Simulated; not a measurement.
# Bands of honeycomb BAs 4 layers along high-symmetry lines in an electric field

Honeycomb BAs 4 layers; a = 3.370 Å in the plane. A PBE calculation by the program (a plane-wave cutoff of 420 eV and 18 × 18 × 1 k-points). The field stands at right angles to the layer. Each panel has its zero at its own valence-band top.

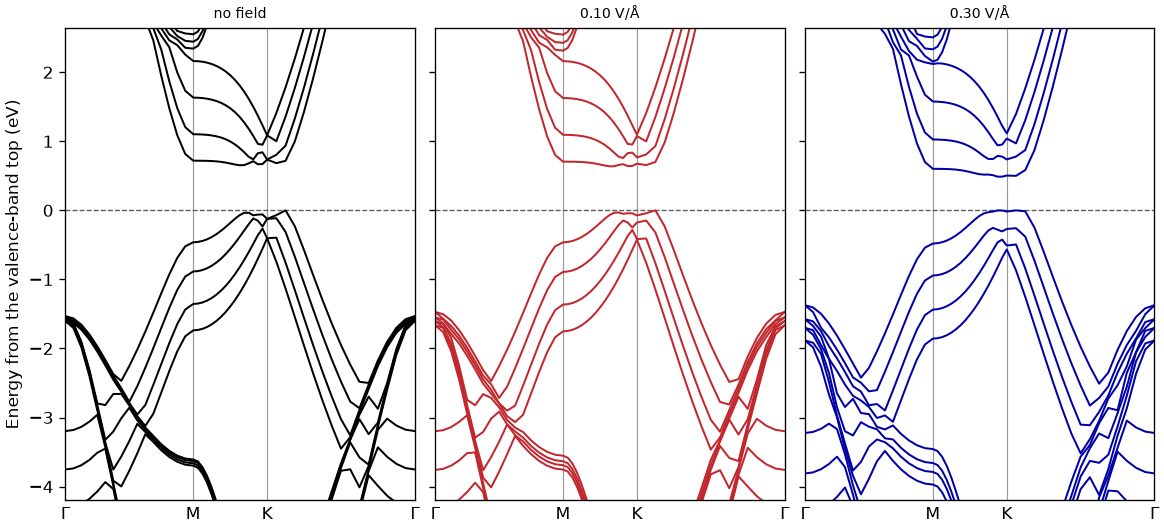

```
   field  gap on the path (eV)  smallest vertical gap (eV)                                     valence top                               conduction bottom
no field                  0.65                        0.69  between K and Γ (about 12 % of the way from K)  between K and M (about 37 % of the way from K)
0.10 V/Å                  0.64                        0.67  between K and Γ (about 12 % of the way from K)  between K and M (about 31 % of the way from K)
0.30 V/Å                  0.49                        0.49   between K and Γ (about 6 % of the way from K)  between K and M (about 12 % of the way from K)
```

The gap on this path is largest with no field, 0.65 eV, and smallest with 0.30 V/Å, 0.49 eV. PBE as a rule gives too small a gap, so the measured one is probably larger. The run leaves out spin–orbit coupling, which splits some of these bands by up to a few tenths of an eV.

Measured cost of the runs behind these results (PBE-D3(BJ), BAs, 8 atoms, k-mesh 18×18×1, cutoff 420 eV), all on 2 threads of Arm Neoverse V1, shared host:

| run | runs | wall time |
| --- | --- | --- |
| SCF, bands and DOS | 1 | 48 s |
| SCF and bands | 2 | 47 to 48 s each |
